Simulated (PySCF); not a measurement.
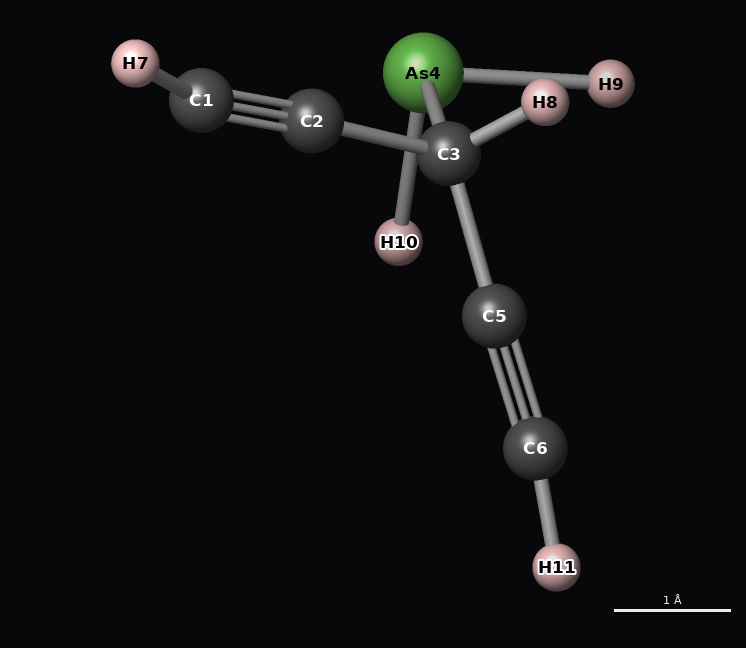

The view is orthographic, and the bar gives the scale. Geometry: a distorted geometry made from a computed GFN2-xTB structure, not a minimum.

Reconstruct the coordinates (Å) as seen: x to the right, y up, z towards the viewer, origin at the mean of the atomic positions.

```xyz
11
C5H5As
C   -1.93   0.92   1.71
C   -0.97   0.74   1.04
C    0.22   0.46   0.18
As   0.00   1.16  -1.62
C    0.61  -0.95   0.14
C    0.97  -2.10  -0.09
H   -2.50   1.24   2.69
H    1.05   0.90   0.59
H    1.62   1.06  -2.02
H   -0.22  -0.31  -2.46
H    1.15  -3.13  -0.15
```

Run time: the PBE0/pcSseg-1 NMR shielding run behind this (11 atoms in its input) took 15 s of wall time on one thread of Arm Neoverse V1, with a peak memory of 0.79 GiB. The host was shared with other jobs, which can slow a run.
